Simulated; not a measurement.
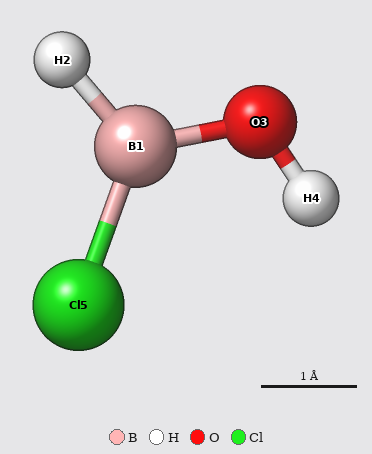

**Figure 1.** The starting structure (ball-and-stick view, seen on its broad side; atoms are numbered from 1 in the order of the input). Bond lengths as drawn: B–Cl 1.78 Å, B–H 1.20 Å, B–O 1.34 Å and H–O 0.97 Å.

Molecular dynamics, with input and output: BH₂ClO (part 1 of 2)

The run: molecular dynamics of BH₂ClO. Method and program: RKS PBE0/cc-pVDZ.

One setting was made poor on purpose. It belongs to a series of runs on one base structure; here: dynamics from the start. Figures and captions count atoms from 1; the log counts them from 0 in places.

### The input
```yaml
crystal:
  periodic: [false, false, false]
  atoms:
    - { symbol: B, position_ang: [0.043486, -0.06532, 0.089976] }
    - { symbol: H, position_ang: [-0.106169, 0.275347, 1.229674] }
    - { symbol: O, position_ang: [1.273855, -0.370307, -0.352166] }
    - { symbol: H, position_ang: [1.283686, -0.631972, -1.28305] }
    - { symbol: Cl, position_ang: [-1.363658, -0.159648, -0.989334] }
basis:
  gaussian: { orbitals: cc-pVDZ }
hamiltonian:
  xc: pbe0
md:
  timestep: 2.0
  n_steps: 40
  ensemble: nve_milne
  temperature: 500.0
  initial_velocities: maxwell_boltzmann
  seed: 618728
```

Launched with:
```bash
dft run input.yaml --threads 1 --pin off --max-ram 2048MiB --backend cpu --events-out ev --progress --plain --runs-dir out
```

### Log
```
Engine: dft, aarch64-unknown-linux-gnu
Functional definition: PBE0
  parameter a = 0.25
  parameter kappa = 0.804
  parameter beta = 0.06672455060314922
  exchange = (1 - a)*pbe_x(kappa = kappa, mu = beta*pi^2/3) + a*exact_x
  correlation = pbe_c(beta = beta)
603 factors; integrals over basis functions are off by at most 3.5e-4 eV
mean field evaluation 1: about -15271.1825 eV, gradient 4.0e1 eV
mean field evaluation 2: about -15266.6279 eV, gradient 6.4e1 eV
mean field evaluation 4: about -15273.9723 eV, gradient 1.1e0 eV
mean field evaluation 8: about -15273.9741 eV, gradient 1.3e-2 eV
mean field -15273.97409875 eV, -561.3081950576 hartree, gradient 6.8e-5 eV, S^2 0.000000; 0 other end points of the search recorded, 0 dependent functions left out
the calculation of the forces begins
reference -15273.97411703 eV, -561.3081957294 hartree; 16, 16 occupied and 40, 40 virtual orbitals, 603 factors
md step     0: t =     0.00 fs  T =   500.0 K  F+E_penalty+E_count = -15273.97409875 eV  E_kin = 0.193890 eV  conserved = -15273.78020875 eV  (21 SCF iters)
these checks for a lower state are left out or cut short: starts, cluster_reference, orbital_swaps, neighbouring_geometries, increment
603 factors; integrals over basis functions are off by at most 3.7e-4 eV
mean field evaluation 16: about -15273.9279 eV, gradient 4.7e-2 eV
mean field -15273.92793766 eV, -561.3064986686 hartree, gradient 2.9e-5 eV, S^2 0.000000; 0 other end points of the search recorded, 0 dependent functions left out
[... from here on the field's lines of each further geometry are left out, up to the last ...]
md step     1: t =     2.00 fs  T =   405.7 K  F+E_penalty+E_count = -15273.92793766 eV  E_kin = 0.157305 eV  conserved = -15273.77063297 eV  (23 SCF iters)
md step     2: t =     4.00 fs  T =   343.2 K  F+E_penalty+E_count = -15273.90171443 eV  E_kin = 0.133089 eV  conserved = -15273.76862575 eV  (23 SCF iters)
md step     3: t =     6.00 fs  T =   202.9 K  F+E_penalty+E_count = -15273.86071629 eV  E_kin = 0.078667 eV  conserved = -15273.78204893 eV  (23 SCF iters)
md step     4: t =     8.00 fs  T =   146.1 K  F+E_penalty+E_count = -15273.82651926 eV  E_kin = 0.056673 eV  conserved = -15273.76984630 eV  (24 SCF iters)
md step     5: t =    10.00 fs  T =   156.1 K  F+E_penalty+E_count = -15273.81665219 eV  E_kin = 0.060534 eV  conserved = -15273.75611783 eV  (23 SCF iters)
md step     6: t =    12.00 fs  T =   197.5 K  F+E_penalty+E_count = -15273.84675230 eV  E_kin = 0.076598 eV  conserved = -15273.77015436 eV  (23 SCF iters)
md step     7: t =    14.00 fs  T =   173.5 K  F+E_penalty+E_count = -15273.84998497 eV  E_kin = 0.067295 eV  conserved = -15273.78268953 eV  (23 SCF iters)
md step     8: t =    16.00 fs  T =   165.8 K  F+E_penalty+E_count = -15273.81494004 eV  E_kin = 0.064285 eV  conserved = -15273.75065531 eV  (23 SCF iters)
md step     9: t =    18.00 fs  T =   316.3 K  F+E_penalty+E_count = -15273.84579575 eV  E_kin = 0.122673 eV  conserved = -15273.72312269 eV  (23 SCF iters)
md step    10: t =    20.00 fs  T =   263.5 K  F+E_penalty+E_count = -15273.87377589 eV  E_kin = 0.102193 eV  conserved = -15273.77158317 eV  (24 SCF iters)
md step    11: t =    22.00 fs  T =   309.0 K  F+E_penalty+E_count = -15273.83600167 eV  E_kin = 0.119828 eV  conserved = -15273.71617408 eV  (22 SCF iters)
md step    12: t =    24.00 fs  T =   667.8 K  F+E_penalty+E_count = -15273.87162854 eV  E_kin = 0.258948 eV  conserved = -15273.61268090 eV  (27 SCF iters)
md step    13: t =    26.00 fs  T =   646.5 K  F+E_penalty+E_count = -15273.86577645 eV  E_kin = 0.250708 eV  conserved = -15273.61506838 eV  (26 SCF iters)
md step    14: t =    28.00 fs  T =   517.8 K  F+E_penalty+E_count = -15273.82800854 eV  E_kin = 0.200794 eV  conserved = -15273.62721461 eV  (26 SCF iters)
md step    15: t =    30.00 fs  T =   835.5 K  F+E_penalty+E_count = -15273.62774657 eV  E_kin = 0.323972 eV  conserved = -15273.30377454 eV  (27 SCF iters)
md step    16: t =    32.00 fs  T =  1077.4 K  F+E_penalty+E_count = -15273.84320298 eV  E_kin = 0.417811 eV  conserved = -15273.42539209 eV  (26 SCF iters)
md step    17: t =    34.00 fs  T =   392.2 K  F+E_penalty+E_count = -15273.84010967 eV  E_kin = 0.152105 eV  conserved = -15273.68800420 eV  (23 SCF iters)
md step    18: t =    36.00 fs  T =   422.4 K  F+E_penalty+E_count = -15273.82241511 eV  E_kin = 0.163790 eV  conserved = -15273.65862541 eV  (22 SCF iters)
md step    19: t =    38.00 fs  T =   498.0 K  F+E_penalty+E_count = -15273.86939822 eV  E_kin = 0.193102 eV  conserved = -15273.67629644 eV  (22 SCF iters)
md step    20: t =    40.00 fs  T =   191.7 K  F+E_penalty+E_count = -15273.84358501 eV  E_kin = 0.074354 eV  conserved = -15273.76923149 eV  (22 SCF iters)
md step    21: t =    42.00 fs  T =   161.1 K  F+E_penalty+E_count = -15273.83341483 eV  E_kin = 0.062476 eV  conserved = -15273.77093867 eV  (22 SCF iters)
md step    22: t =    44.00 fs  T =   221.1 K  F+E_penalty+E_count = -15273.84155761 eV  E_kin = 0.085735 eV  conserved = -15273.75582240 eV  (22 SCF iters)
md step    23: t =    46.00 fs  T =   290.2 K  F+E_penalty+E_count = -15273.87156082 eV  E_kin = 0.112546 eV  conserved = -15273.75901483 eV  (22 SCF iters)
md step    24: t =    48.00 fs  T =   368.4 K  F+E_penalty+E_count = -15273.90874056 eV  E_kin = 0.142840 eV  conserved = -15273.76590037 eV  (22 SCF iters)
md step    25: t =    50.00 fs  T =   343.1 K  F+E_penalty+E_count = -15273.91578882 eV  E_kin = 0.133054 eV  conserved = -15273.78273443 eV  (24 SCF iters)
md step    26: t =    52.00 fs  T =   349.4 K  F+E_penalty+E_count = -15273.90689941 eV  E_kin = 0.135480 eV  conserved = -15273.77141980 eV  (23 SCF iters)
md step    27: t =    54.00 fs  T =   338.8 K  F+E_penalty+E_count = -15273.85706021 eV  E_kin = 0.131386 eV  conserved = -15273.72567464 eV  (23 SCF iters)
md step    28: t =    56.00 fs  T =   420.2 K  F+E_penalty+E_count = -15273.88353703 eV  E_kin = 0.162930 eV  conserved = -15273.72060655 eV  (23 SCF iters)
md step    29: t =    58.00 fs  T =   311.5 K  F+E_penalty+E_count = -15273.87197658 eV  E_kin = 0.120781 eV  conserved = -15273.75119588 eV  (24 SCF iters)
md step    30: t =    60.00 fs  T =   408.7 K  F+E_penalty+E_count = -15273.73521026 eV  E_kin = 0.158500 eV  conserved = -15273.57671028 eV  (22 SCF iters)
md step    31: t =    62.00 fs  T =   758.3 K  F+E_penalty+E_count = -15273.81436630 eV  E_kin = 0.294042 eV  conserved = -15273.52032412 eV  (26 SCF iters)
md step    32: t =    64.00 fs  T =   508.1 K  F+E_penalty+E_count = -15273.78959699 eV  E_kin = 0.197043 eV  conserved = -15273.59255446 eV  (22 SCF iters)
md step    33: t =    66.00 fs  T =   330.5 K  F+E_penalty+E_count = -15273.70622176 eV  E_kin = 0.128178 eV  conserved = -15273.57804400 eV  (27 SCF iters)
md step    34: t =    68.00 fs  T =   976.4 K  F+E_penalty+E_count = -15273.58834527 eV  E_kin = 0.378645 eV  conserved = -15273.20970008 eV  (27 SCF iters)
md step    35: t =    70.00 fs  T =   947.8 K  F+E_penalty+E_count = -15273.82675294 eV  E_kin = 0.367537 eV  conserved = -15273.45921624 eV  (25 SCF iters)
md step    36: t =    72.00 fs  T =   304.4 K  F+E_penalty+E_count = -15273.81226996 eV  E_kin = 0.118023 eV  conserved = -15273.69424668 eV  (22 SCF iters)
md step    37: t =    74.00 fs  T =   552.2 K  F+E_penalty+E_count = -15273.80994596 eV  E_kin = 0.214113 eV  conserved = -15273.59583271 eV  (22 SCF iters)
md step    38: t =    76.00 fs  T =   743.9 K  F+E_penalty+E_count = -15273.91402703 eV  E_kin = 0.288466 eV  conserved = -15273.62556124 eV  (22 SCF iters)
md step    39: t =    78.00 fs  T =   355.9 K  F+E_penalty+E_count = -15273.90972513 eV  E_kin = 0.138020 eV  conserved = -15273.77170544 eV  (23 SCF iters)
the calculation of the forces begins
reference -15273.86761398 eV, -561.3042818144 hartree; 16, 16 occupied and 40, 40 virtual orbitals, 603 factors
603 factors; integrals over basis functions are off by at most 3.8e-4 eV
mean field -15273.86759549 eV, -561.3042811350 hartree, gradient 1.6e-5 eV, S^2 0.000000; 1 other end points of the search recorded, 0 dependent functions left out
the calculation of the forces begins
reference -15273.86761398 eV, -561.3042818144 hartree; 16, 16 occupied and 40, 40 virtual orbitals, 603 factors
md step    40: t =    80.00 fs  T =   340.8 K  F+E_penalty+E_count = -15273.86759549 eV  E_kin = 0.132174 eV  conserved = -15273.73542176 eV  (23 SCF iters)
```

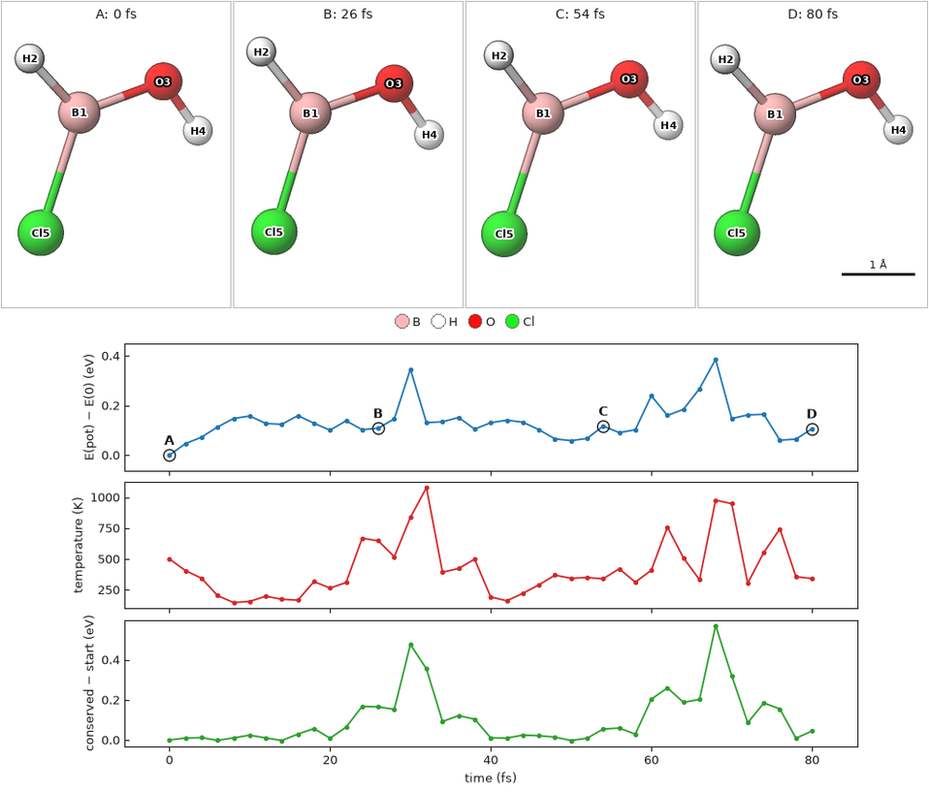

**Figure 2.** Frames of the molecular dynamics (ball-and-stick, seen at a tilt) above the curves, on which the letters mark them. The trajectory kept here has 41 frames over 80 fs. The temperature starts at 500 K, ranges from 146 to 1077 K and averages 439 K over the second half. The potential energy ends 0.107 eV above its first value. The conserved quantity stays within 0.57 eV. After an unweighted best fit of the last frame on the first, the root-mean-square displacement is 0.04 Å, and H4 has moved furthest (0.06 Å).

```
Total energy: -15273.86761398 eV, -561.3042818144 hartree
Atom 0 at     0.024165    -0.058031     0.070780 Å, force     1.403323    -0.292876     0.581267 eV/Å
Atom 1 at    -0.135883     0.258892     1.249043 Å, force     0.140585    -0.128102    -0.693077 eV/Å
Atom 2 at     1.299991    -0.377619    -0.342593 Å, force    -1.131936    -0.106096    -1.708238 eV/Å
Atom 3 at     1.345396    -0.623313    -1.329136 Å, force    -0.217335     0.514983     2.117370 eV/Å
Atom 4 at    -1.370472    -0.158349    -0.987041 Å, force    -0.194638     0.012091    -0.297321 eV/Å
Dipole moment:     0.139766    -0.064658    -0.226119 e Å
```

### Trajectory as extended XYZ (Å, eV, eV/Å), 36 of the 41 frames kept, from step=0 to step=40
```
5
Properties=species:S:1:pos:R:3:forces:R:3 step=0 time_fs=0.0 energy=-15273.97410 temperature=500.0
B     0.0435   -0.0653    0.0900   -0.0010  -0.0001  -0.0004
H    -0.1062    0.2753    1.2297    0.0007   0.0003   0.0013
O     1.2739   -0.3703   -0.3522    0.0000  -0.0002  -0.0010
H     1.2837   -0.6320   -1.2830   -0.0001   0.0002   0.0008
Cl   -1.3637   -0.1596   -0.9893    0.0004  -0.0002  -0.0007
5
Properties=species:S:1:pos:R:3:forces:R:3 step=1 time_fs=2.0 energy=-15273.92794 temperature=405.7
B     0.0308   -0.0618    0.0998    0.7554  -0.1453   0.2001
H    -0.1323    0.2568    1.2728    0.1546  -0.0918  -0.6404
O     1.2799   -0.3668   -0.3597   -0.8328  -0.3195  -0.7072
H     1.2537   -0.7102   -1.2925    0.0239   0.5570   1.1538
Cl   -1.3609   -0.1596   -0.9899   -0.1012  -0.0004  -0.0063
5
Properties=species:S:1:pos:R:3:forces:R:3 step=2 time_fs=4.0 energy=-15273.90171 temperature=343.2
B     0.0212   -0.0588    0.1105    1.3166  -0.3666  -0.0886
H    -0.1516    0.2342    1.2874    0.2023  -0.0109  -0.6418
O     1.2836   -0.3642   -0.3691   -1.4232   0.1305   0.7155
H     1.2248   -0.7635   -1.2505    0.0582   0.2487   0.0068
Cl   -1.3583   -0.1595   -0.9905   -0.1539  -0.0017   0.0082
5
Properties=species:S:1:pos:R:3:forces:R:3 step=3 time_fs=6.0 energy=-15273.86072 temperature=202.9
B     0.0163   -0.0572    0.1208    1.6051  -0.5934  -0.7526
H    -0.1634    0.2118    1.2793    0.1673   0.1648  -0.1652
O     1.2839   -0.3611   -0.3764   -1.6500   0.4594   1.5813
H     1.1982   -0.8101   -1.2155    0.0492  -0.0266  -0.7068
Cl   -1.3558   -0.1594   -0.9911   -0.1717  -0.0041   0.0433
5
Properties=species:S:1:pos:R:3:forces:R:3 step=5 time_fs=10.0 energy=-15273.81665 temperature=156.1
B     0.0231   -0.0608    0.1311    1.1317  -0.6117  -1.3716
H    -0.1706    0.1907    1.2658    0.1050   0.3543   0.4582
O     1.2730   -0.3523   -0.3813   -1.3607  -0.7005   0.0552
H     1.1513   -0.8975   -1.2017    0.2864   0.9830   0.7258
Cl   -1.3515   -0.1592   -0.9921   -0.1624  -0.0251   0.1324
5
Properties=species:S:1:pos:R:3:forces:R:3 step=6 time_fs=12.0 energy=-15273.84675 temperature=197.5
B     0.0332   -0.0658    0.1293    0.3236  -0.2546  -0.6427
H    -0.1674    0.1998    1.2796    0.1865   0.2287  -0.0160
O     1.2623   -0.3494   -0.3815   -0.6332  -0.6050   0.2999
H     1.1420   -0.9001   -1.1824    0.2640   0.6758   0.1903
Cl   -1.3496   -0.1592   -0.9924   -0.1409  -0.0450   0.1685
5
Properties=species:S:1:pos:R:3:forces:R:3 step=7 time_fs=14.0 energy=-15273.84999 temperature=173.5
B     0.0444   -0.0718    0.1254   -0.6818   0.1963   0.2248
H    -0.1572    0.2166    1.2933    0.2522   0.0695  -0.5127
O     1.2504   -0.3468   -0.3800    0.3082  -0.6630   0.2339
H     1.1383   -0.8944   -1.1744    0.2511   0.4663  -0.1420
Cl   -1.3478   -0.1592   -0.9925   -0.1297  -0.0692   0.1959
5
Properties=species:S:1:pos:R:3:forces:R:3 step=8 time_fs=16.0 energy=-15273.81494 temperature=165.8
B     0.0532   -0.0771    0.1219   -1.5460   0.5702   0.7263
H    -0.1381    0.2372    1.2906    0.2240  -0.0205  -0.6184
O     1.2391   -0.3466   -0.3788    1.3535   0.2114   1.5396
H     1.1473   -0.8580   -1.1556    0.0913  -0.6719  -1.8630
Cl   -1.3462   -0.1592   -0.9924   -0.1229  -0.0892   0.2155
```

The PBE0/cc-pVDZ dynamics run behind this (5 atoms in its input) took 52 s of wall time on one thread of Arm Neoverse V1, with a peak memory of 0.098 GiB. The host was shared, so the time is rough. The program was a development build.
